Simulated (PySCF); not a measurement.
**C$_{2}$HF$_{3}$: saddle-point search (part 3 of 4)**

The same run, continued: C$_{2}$HF$_{3}$, SMILES FC=C(F)F; HF/MINAO, RHF, dispersion D3(0) (PySCF 2.14.0). 

Geometry of the input (Å):
```
F  0.0296  -0.2501  1.7545
C  -0.3533  0.1816  0.5536
C  0.3427  -0.1213  -0.5266
F  0.5778  -1.3341  -0.9553
F  0.8855  0.7870  -1.3031
H  -1.2502  0.7818  0.5227
```

Log, continued:
```
Geometry optimization cycle 23
Cartesian coordinates (Angstrom)
 Atom        New coordinates             dX        dY        dZ
   F  -0.685012   0.004316   1.708198   -0.007160  0.005400 -0.004579
   C  -0.465440   0.640759   0.423632   -0.005244  0.004008 -0.005065
   C   0.221120  -0.038346  -0.596604    0.002088  0.003249  0.000295
   F   0.770011  -1.369016  -0.498323   -0.001965  0.001575  0.002194
   F   0.456921   0.559359  -1.891522    0.002084  0.000161 -0.001311
   H  -0.882019   1.745279   0.238405    0.000490  0.006452 -0.004385
converged SCF energy = -374.310253112771
--------------- DFRHF_Scanner gradients ---------------
         x                y                z
0 F    -0.0003058804     0.0001153418     0.0000796170
1 C     0.0005081407    -0.0000624609     0.0002361334
2 C    -0.0002312198    -0.0001771945    -0.0001280535
3 F     0.0001250634     0.0001242083    -0.0001221527
4 F    -0.0001077730     0.0000865565     0.0001524063
5 H     0.0000116690    -0.0000864512    -0.0002179505
----------------------------------------------
cycle 23: E = -374.310253113  dE = -1.12195e-05  norm(grad) = 0.000822051
Step   22 : Displace = 2.262e-03/3.054e-03 (rms/max) Trust = 3.000e-02 (=) Grad = 3.356e-04/5.638e-04 (rms/max) E (change) = -374.3102531128 (-1.122e-05) Quality = 0.643
Hessian Eigenvalues:  -1.191e-03  3.351e-03  5.014e-03  6.271e-03  9.925e-03  1.668e-02  2.173e-02
 3.346e-02  4.550e-02  1.124e-01  2.419e-01  4.788e-01    .....    7.734e-01  8.716e-01  9.175e-01

Geometry optimization cycle 24
Cartesian coordinates (Angstrom)
 Atom        New coordinates             dX        dY        dZ
   F  -0.643752  -0.047328   1.723281    0.041260 -0.051644  0.015082
   C  -0.447147   0.607404   0.443901    0.018292 -0.033355  0.020268
   C   0.235774  -0.055515  -0.589670    0.014654 -0.017169  0.006934
   F   0.799193  -1.381578  -0.511810    0.029183 -0.012561 -0.013487
   F   0.444730   0.555205  -1.883322   -0.012191 -0.004154  0.008201
   H  -0.880657   1.708438   0.277272    0.001361 -0.036841  0.038867
converged SCF energy = -374.310251768117
--------------- DFRHF_Scanner gradients ---------------
         x                y                z
0 F    -0.0002942727    -0.0001356951    -0.0000697097
1 C     0.0003427226     0.0008181983    -0.0000981310
2 C     0.0002656497    -0.0006659780     0.0004264781
3 F     0.0001516835    -0.0000851412    -0.0003069663
4 F    -0.0003409808     0.0001200961     0.0000880620
5 H    -0.0001248024    -0.0000514801    -0.0000397332
----------------------------------------------
cycle 24: E = -374.310251768  dE = 1.34465e-06  norm(grad) = 0.001373
Step   23 : Displace = 2.325e-03/2.907e-03 (rms/max) Trust = 3.000e-02 (=) Grad = 5.605e-04/8.925e-04 (rms/max) E (change) = -374.3102517681 (+1.345e-06) Quality = -0.798
Poor-quality step dominated by net translation/rotation detected; will project out net forces and torques past this point.
Rejecting step - quality is lower than 0.0
Hessian Eigenvalues:  -1.191e-03  3.351e-03  5.014e-03  6.271e-03  9.925e-03  1.668e-02  2.173e-02
 3.346e-02  4.550e-02  1.124e-01  2.419e-01  4.788e-01    .....    7.734e-01  8.716e-01  9.175e-01

Geometry optimization cycle 25
Cartesian coordinates (Angstrom)
 Atom        New coordinates             dX        dY        dZ
   F  -0.683428   0.001854   1.707575   -0.039676  0.049181 -0.015705
   C  -0.465361   0.640400   0.423787   -0.018214  0.032996 -0.020114
   C   0.221478  -0.038262  -0.596613   -0.014295  0.017253 -0.006943
   F   0.770434  -1.368865  -0.497255   -0.028759  0.012713  0.014555
   F   0.457344   0.558850  -1.891820    0.012614  0.003645 -0.008498
   H  -0.882932   1.744791   0.239943   -0.002274  0.036353 -0.037329
converged SCF energy = -374.310255277403
--------------- DFRHF_Scanner gradients ---------------
         x                y                z
0 F    -0.0002458242     0.0000459129     0.0000038916
1 C     0.0004377941     0.0000453561     0.0002852536
2 C    -0.0002046869    -0.0002310032    -0.0001028629
3 F     0.0001087105     0.0001060573    -0.0000725315
4 F    -0.0000994433     0.0001052710     0.0001019342
5 H     0.0000034497    -0.0000715942    -0.0002156850
----------------------------------------------
cycle 25: E = -374.310255277  dE = -3.50929e-06  norm(grad) = 0.000744869
Step   24 : Displace = 1.147e-03/1.746e-03 (rms/max) Trust = 1.163e-03 (x) Grad = 3.041e-04/5.245e-04 (rms/max) E (change) = -374.3102552774 (-2.165e-06) Quality = 0.941
Hessian Eigenvalues:   2.864e-03  4.944e-03  5.752e-03  7.362e-03  1.058e-02  1.683e-02  2.113e-02
 3.345e-02  4.482e-02  1.114e-01  2.330e-01  4.346e-01    .....    7.664e-01  8.663e-01  9.139e-01

Geometry optimization cycle 26
Cartesian coordinates (Angstrom)
 Atom        New coordinates             dX        dY        dZ
   F  -0.683722   0.000669   1.705624   -0.000294 -0.001185 -0.001952
   C  -0.465944   0.641138   0.422682   -0.000583  0.000738 -0.001105
   C   0.222912  -0.037075  -0.596711    0.001433  0.001188 -0.000098
   F   0.772209  -1.367407  -0.494526    0.001775  0.001459  0.002730
   F   0.460837   0.558637  -1.892208    0.003493 -0.000213 -0.000388
   H  -0.884652   1.745292   0.239813   -0.001720  0.000501 -0.000130
converged SCF energy = -374.310257371843
--------------- DFRHF_Scanner gradients ---------------
         x                y                z
0 F    -0.0001833025    -0.0000247349    -0.0000423740
1 C     0.0003662893     0.0001113766     0.0003083276
2 C    -0.0002049888    -0.0002277953    -0.0000958930
3 F     0.0000967942     0.0000754039    -0.0000058967
4 F    -0.0000690185     0.0001090338     0.0000304989
5 H    -0.0000057736    -0.0000432840    -0.0001946627
----------------------------------------------
cycle 26: E = -374.310257372  dE = -2.09444e-06  norm(grad) = 0.000673219
Step   25 : Displace = 1.480e-03/2.051e-03 (rms/max) Trust = 1.644e-03 (+) Grad = 2.748e-04/4.915e-04 (rms/max) E (change) = -374.3102573718 (-2.094e-06) Quality = 0.978
Hessian Eigenvalues:  -5.790e-04  4.952e-03  5.898e-03  7.927e-03  1.098e-02  1.690e-02  2.131e-02
 3.266e-02  4.508e-02  1.127e-01  2.320e-01  4.286e-01    .....    7.661e-01  8.663e-01  9.135e-01

Geometry optimization cycle 27
Cartesian coordinates (Angstrom)
 Atom        New coordinates             dX        dY        dZ
   F  -0.685224   0.001334   1.702421   -0.001502  0.000665 -0.003203
   C  -0.468036   0.642955   0.419825   -0.002093  0.001817 -0.002857
   C   0.225612  -0.034464  -0.596860    0.002701  0.002611 -0.000149
   F   0.774288  -1.364831  -0.490265    0.002079  0.002575  0.004260
   F   0.467897   0.558446  -1.892777    0.007059 -0.000191 -0.000569
   H  -0.887824   1.747008   0.238729   -0.003172  0.001717 -0.001084
converged SCF energy = -374.310260071577
--------------- DFRHF_Scanner gradients ---------------
         x                y                z
0 F    -0.0000595014    -0.0000343914    -0.0000470149
1 C     0.0001724431     0.0000697350     0.0001601386
2 C    -0.0001272394    -0.0001018713    -0.0000445977
3 F     0.0000394627     0.0000223199     0.0000327020
4 F    -0.0000020996     0.0000542782    -0.0000270240
5 H    -0.0000230654    -0.0000100703    -0.0000742040
----------------------------------------------
cycle 27: E = -374.310260072  dE = -2.69973e-06  norm(grad) = 0.000329666
Step   26 : Displace = 2.322e-03/2.933e-03 (rms/max) Trust = 2.325e-03 (+) Grad = 1.346e-04/2.454e-04 (rms/max) E (change) = -374.3102600716 (-2.700e-06) Quality = 0.988
Hessian Eigenvalues:  -5.684e-04  4.959e-03  5.963e-03  8.180e-03  1.119e-02  1.691e-02  2.223e-02
 3.230e-02  4.549e-02  1.105e-01  2.313e-01  4.289e-01    .....    7.660e-01  8.662e-01  9.135e-01

Geometry optimization cycle 28
Cartesian coordinates (Angstrom)
 Atom        New coordinates             dX        dY        dZ
   F  -0.687487   0.003858   1.700744   -0.002263  0.002524 -0.001677
   C  -0.469718   0.644486   0.417679   -0.001682  0.001531 -0.002146
   C   0.227646  -0.032644  -0.596635    0.002034  0.001820  0.000225
   F   0.775572  -1.363211  -0.488272    0.001285  0.001620  0.001993
   F   0.472167   0.558820  -1.892718    0.004270  0.000374  0.000059
   H  -0.889024   1.748705   0.236556   -0.001199  0.001696 -0.002173
converged SCF energy = -374.310260556512
--------------- DFRHF_Scanner gradients ---------------
         x                y                z
0 F    -0.0000017478     0.0000009232    -0.0000043976
1 C     0.0000110382     0.0000034474    -0.0000125253
2 C     0.0000034183     0.0000040165     0.0000236920
3 F    -0.0000008578    -0.0000097022    -0.0000058880
4 F    -0.0000032075     0.0000008977    -0.0000048890
5 H    -0.0000086434     0.0000004174     0.0000040080
----------------------------------------------
cycle 28: E = -374.310260557  dE = -4.84935e-07  norm(grad) = 3.40362e-05
```

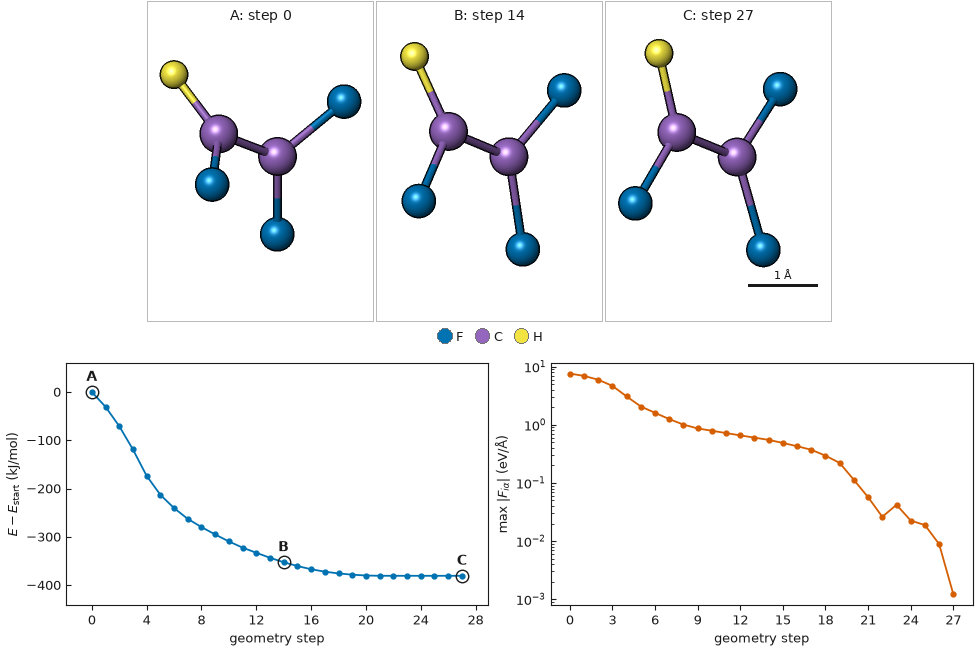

*Frames of the saddle-point search (ball-and-stick view, seen at a tilt) above the curves, on which the letters mark them (steps are counted from 0).*

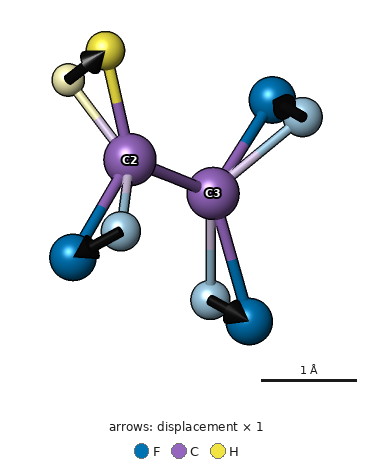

*Start (faint) and end (solid) with the displacements as black arrows, at true length (ball-and-stick view, seen at a tilt). The two geometries are laid on each other by the best rigid fit.*

F1 moves most after the best rigid fit: 0.61 Å. Largest moves by element: F 0.61 Å, H 0.61 Å, C 0.07 Å. Among the contacts that change: C3–F4 1.308 → 1.443 Å, C3–F5 1.312 → 1.445 Å, F1–C2 1.332 → 1.451 Å, C2–H6 1.080 → 1.195 Å. Among the angles that change: F1–C2–H6 116.4° → 119.3°, C3–C2–H6 122.8° → 120.7°. The energy falls by 380.8 kJ/mol in 27 geometry steps. The largest force component goes from 7.6 to 0.0012 eV/Å. (Atoms are counted from 1 in the order of the input.)

```
Step   27 : Displace = 8.043e-04/1.136e-03 (rms/max) Trust = 3.289e-03 (+) Grad = 1.389e-05/2.428e-05 (rms/max) E (change) = -374.3102605565 (-4.849e-07) Quality = 0.987
Hessian Eigenvalues:  -5.684e-04  4.959e-03  5.963e-03  8.180e-03  1.119e-02  1.691e-02  2.223e-02
 3.230e-02  4.549e-02  1.105e-01  2.313e-01  4.289e-01    .....    7.660e-01  8.662e-01  9.135e-01
Converged! =D

converged: True
F          -0.68748671        0.00385781        1.70074361
C          -0.46971833        0.64448631        0.41767896
C           0.22764597       -0.03264448       -0.59663466
F           0.77557246       -1.36321102       -0.48827211
F           0.47216684        0.55881959       -1.89271837
H          -0.88902380        1.74870481        0.23655646
converged SCF energy = -374.310260556509
total energy: -374.31026056 hartree
```

Trajectory as extended XYZ (Å, eV, eV/Å), 28 frames, from step=0 to step=27:
```
6
Properties=species:S:1:pos:R:3:forces:R:3 step=0 energy=-10181.55482
F     0.0296   -0.2501    1.7545    0.8729  -4.0553   6.3896
C    -0.3533    0.1816    0.5536   -2.0891   2.0745   0.8333
C     0.3427   -0.1213   -0.5266   -0.5719   0.2426   0.5471
F     0.5778   -1.3341   -0.9553    2.9956  -7.6156  -1.8613
F     0.8855    0.7870   -1.3031    1.7465   5.3399  -5.8057
H    -1.2502    0.7818    0.5227   -2.9540   4.0139  -0.1029
6
Properties=species:S:1:pos:R:3:forces:R:3 step=1 energy=-10181.87356
F     0.0237   -0.2260    1.7717    0.6930  -3.7556   5.8347
C    -0.3556    0.1973    0.5575   -1.6888   1.8496   0.6278
C     0.3437   -0.1250   -0.5266   -0.5922   0.2241   0.6349
F     0.5759   -1.3528   -0.9426    2.8030  -6.9429  -1.5408
F     0.8932    0.7765   -1.3213    1.4953   4.7729  -5.4195
H    -1.2529    0.8062    0.5178   -2.7103   3.8519  -0.1370
6
Properties=species:S:1:pos:R:3:forces:R:3 step=2 energy=-10182.28827
F     0.0062   -0.2252    1.8108    0.4638  -3.4667   4.9854
C    -0.3682    0.2115    0.5864   -1.1944   1.5296   0.4116
C     0.3407   -0.1091   -0.5085   -0.6121   0.1831   0.7322
F     0.5792   -1.3473   -0.9333    2.5927  -5.9666  -1.2547
F     0.8946    0.8045   -1.3080    1.1284   4.1307  -4.7747
H    -1.2707    0.8279    0.5457   -2.3783   3.5899  -0.0998
6
Properties=species:S:1:pos:R:3:forces:R:3 step=3 energy=-10182.78928
F    -0.0400   -0.2224    1.8250    0.2216  -3.0113   3.9096
C    -0.4152    0.2134    0.5812   -0.6393   1.1411   0.1596
C     0.3117   -0.1079   -0.5241   -0.6187   0.1322   0.8058
F     0.5807   -1.3621   -0.9442    2.3850  -4.6733  -0.8096
F     0.8555    0.8211   -1.3437    0.5969   3.2416  -3.9797
H    -1.3353    0.8264    0.5320   -1.9455   3.1697  -0.0857
6
Properties=species:S:1:pos:R:3:forces:R:3 step=4 energy=-10183.35549
F    -0.0060   -0.1865    1.8211   -0.0734  -2.4653   2.5057
C    -0.3996    0.2771    0.5658   -0.0577   0.7317  -0.0543
C     0.3269   -0.0392   -0.5702   -0.5688   0.0765   0.8078
F     0.6203   -1.3129   -1.0034    2.0078  -3.0753  -0.3520
F     0.8477    0.9147   -1.4195   -0.0552   2.1490  -2.9218
H    -1.3380    0.9010    0.5314   -1.2527   2.5833   0.0146
6
Properties=species:S:1:pos:R:3:forces:R:3 step=5 energy=-10183.76213
F    -0.0656   -0.2398    1.8121   -0.4560  -1.9727   1.3700
C    -0.4316    0.2984    0.5533    0.3134   0.4309  -0.1575
C     0.2889   -0.0358   -0.6042   -0.4998   0.0626   0.7039
F     0.5493   -1.3355   -1.0590    1.5710  -1.9020   0.0108
F     0.8402    0.9236   -1.4670   -0.4208   1.3156  -2.0351
H    -1.3503    0.9868    0.5334   -0.5079   2.0656   0.1079
6
Properties=species:S:1:pos:R:3:forces:R:3 step=6 energy=-10184.04768
F    -0.1628   -0.2680    1.7997   -0.6696  -1.5453   0.5950
C    -0.4477    0.3152    0.5212    0.4736   0.2214  -0.1542
C     0.3370   -0.0245   -0.6068   -0.4528   0.0535   0.5211
F     0.6440   -1.3417   -1.0397    1.3108  -1.0424   0.3488
F     0.9173    0.9441   -1.4698   -0.6203   0.7057  -1.4526
H    -1.3652    1.0311    0.4590   -0.0417   1.6071   0.1418
6
Properties=species:S:1:pos:R:3:forces:R:3 step=7 energy=-10184.27916
F    -0.2055   -0.1740    1.8087   -0.7713  -1.1661   0.1811
C    -0.4434    0.3874    0.4980    0.5015   0.0383  -0.1047
C     0.3440   -0.0436   -0.6037   -0.3609   0.0784   0.3274
F     0.6519   -1.4040   -0.9334    1.0906  -0.4545   0.5335
F     0.9320    0.8590   -1.5503   -0.7660   0.2499  -1.0405
H    -1.3406    1.1439    0.3902    0.3060   1.2540   0.1031
6
Properties=species:S:1:pos:R:3:forces:R:3 step=8 energy=-10184.45488
F    -0.2293   -0.0858    1.8172   -0.8002  -0.9243  -0.0273
C    -0.4399    0.4521    0.4852    0.4316  -0.0455  -0.0244
C     0.3236   -0.0569   -0.6007   -0.2670   0.0612   0.1613
F     0.6192   -1.4453   -0.8466    0.9596  -0.1255   0.5646
F     0.8969    0.7808   -1.6238   -0.8322   0.0254  -0.7569
H    -1.3079    1.2496    0.3489    0.5083   1.0087   0.0827
6
Properties=species:S:1:pos:R:3:forces:R:3 step=9 energy=-10184.61380
F    -0.2715    0.0118    1.8173   -0.7929  -0.7475  -0.1411
C    -0.4458    0.5233    0.4662    0.3295  -0.0656   0.0639
C     0.2921   -0.0581   -0.5985   -0.1939   0.0244   0.0151
F     0.5706   -1.4655   -0.7674    0.8658   0.0623   0.5439
F     0.8477    0.7139   -1.6868   -0.8358  -0.0875  -0.5554
H    -1.2729    1.3646    0.2966    0.6272   0.8140   0.0736
6
Properties=species:S:1:pos:R:3:forces:R:3 step=10 energy=-10184.76320
F    -0.3335    0.0878    1.8033   -0.7554  -0.6082  -0.1910
C    -0.4583    0.5891    0.4416    0.2342  -0.0815   0.1303
C     0.2649   -0.0462   -0.5986   -0.1486  -0.0006  -0.0888
F     0.5352   -1.4633   -0.7007    0.7879   0.1535   0.5022
F     0.8085    0.6710   -1.7319   -0.7909  -0.1330  -0.4275
H    -1.2431    1.4674    0.2415    0.6728   0.6697   0.0749
6
Properties=species:S:1:pos:R:3:forces:R:3 step=11 energy=-10184.89639
F    -0.4053    0.1423    1.7826   -0.6953  -0.5051  -0.2052
C    -0.4729    0.6420    0.4166    0.1554  -0.0845   0.1564
C     0.2460   -0.0289   -0.6005   -0.1287  -0.0138  -0.1349
F     0.5170   -1.4489   -0.6502    0.7193   0.1797   0.4556
F     0.7808    0.6485   -1.7625   -0.7208  -0.1426  -0.3556
H    -1.2154    1.5514    0.1892    0.6702   0.5662   0.0838
6
Properties=species:S:1:pos:R:3:forces:R:3 step=12 energy=-10185.00627
F    -0.4832    0.1918    1.7554   -0.6318  -0.4235  -0.1988
C    -0.4901    0.6925    0.3889    0.0966  -0.0977   0.1546
C     0.2302   -0.0075   -0.6048   -0.1211  -0.0105  -0.1424
F     0.5029   -1.4274   -0.6072    0.6578   0.1731   0.4129
F     0.7649    0.6353   -1.7858   -0.6463  -0.1344  -0.3170
H    -1.1919    1.6275    0.1362    0.6449   0.4930   0.0908
6
Properties=species:S:1:pos:R:3:forces:R:3 step=13 energy=-10185.11468
F    -0.5732    0.2434    1.7221   -0.5538  -0.3483  -0.1877
C    -0.5100    0.7438    0.3579    0.0423  -0.1023   0.1347
C     0.2150    0.0171   -0.6103   -0.1178  -0.0053  -0.1285
F     0.4917   -1.4005   -0.5656    0.5891   0.1547   0.3660
F     0.7512    0.6267   -1.8074   -0.5613  -0.1214  -0.2842
H    -1.1639    1.7054    0.0784    0.6015   0.4226   0.0997
6
Properties=species:S:1:pos:R:3:forces:R:3 step=14 energy=-10185.20973
F    -0.6701    0.2986    1.6804   -0.4741  -0.2726  -0.1692
C    -0.5321    0.7997    0.3228   -0.0103  -0.1231   0.1102
C     0.1983    0.0453   -0.6177   -0.1025   0.0052  -0.1092
F     0.4780   -1.3685   -0.5221    0.5156   0.1364   0.3164
F     0.7433    0.6191   -1.8279   -0.4791  -0.1062  -0.2515
H    -1.1369    1.7852    0.0182    0.5504   0.3602   0.1033
6
Properties=species:S:1:pos:R:3:forces:R:3 step=15 energy=-10185.29155
F    -0.7601    0.3503    1.6438   -0.3879  -0.2212  -0.1580
C    -0.5521    0.8440    0.2933   -0.0504  -0.0950   0.0800
C     0.1839    0.0685   -0.6232   -0.0940  -0.0026  -0.0844
F     0.4699   -1.3403   -0.4883    0.4426   0.1177   0.2690
F     0.7295    0.6153   -1.8452   -0.3976  -0.0945  -0.2171
H    -1.1023    1.8535   -0.0347    0.4874   0.2956   0.1104
6
Properties=species:S:1:pos:R:3:forces:R:3 step=16 energy=-10185.35982
F    -0.8583    0.4055    1.5894   -0.3090  -0.1378  -0.1191
C    -0.5745    0.9039    0.2549   -0.1100  -0.1474   0.0544
C     0.1642    0.0996   -0.6328   -0.0414   0.0157  -0.0684
F     0.4526   -1.3017   -0.4398    0.3583   0.1042   0.2082
F     0.7264    0.6050   -1.8648   -0.3262  -0.0775  -0.1750
H    -1.0763    1.9325   -0.0897    0.4283   0.2428   0.0999
```

The PySCF run behind this (6 atoms in its input) took 20 s of wall time on one thread of Arm Neoverse V1. The host was shared with other jobs.
